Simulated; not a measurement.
# 54P₂O₅–23K₂O–23MgO (mol %) glass: a cell of the computed structure

A 54P₂O₅–23K₂O–23MgO (mol %) glass at 2.49 g/cm³. The cell comes from a melt at 4000 K, run with the pair potential of Pedone and co-workers (2006) and cooled to 300 K at 6 K/ps, and the energy was minimised. The frame is the periodic cell; solids at its faces reach over the edge.

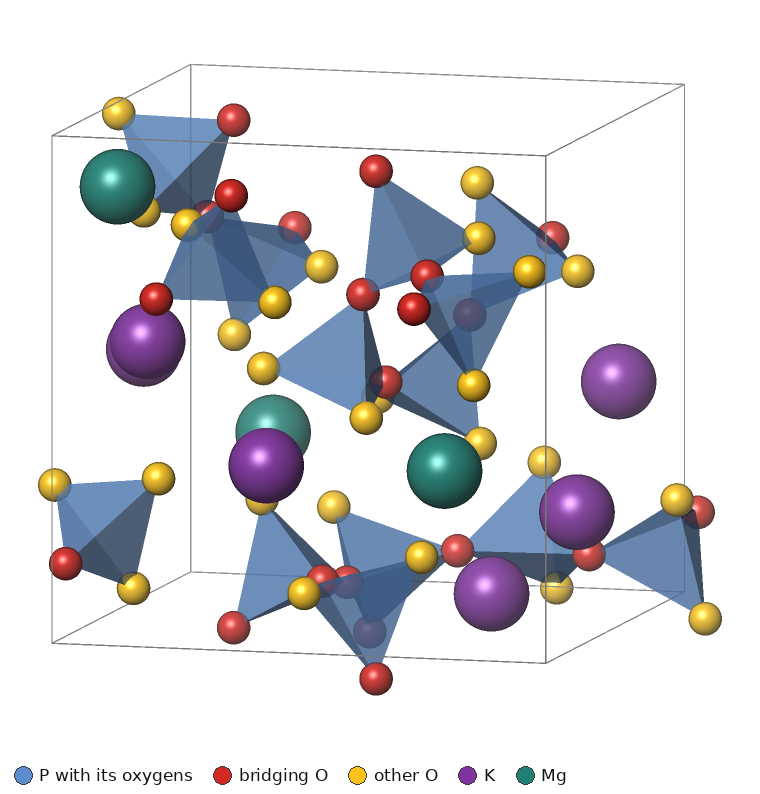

Each solid has a P atom inside and that atom's oxygens at its corners. 15 of the 41 oxygens (red) bridge: they belong to two or more such atoms. The other 26 (yellow) don't. Neighbouring polyhedra share one corner each, never an edge.

Run time: 13 s on 4 threads of AMD EPYC 7R13 (Zen 3), shared host (SCF, PBE, K6Mg3P14O41, 64 atoms, k-mesh 1×1×1, cutoff 420 eV).
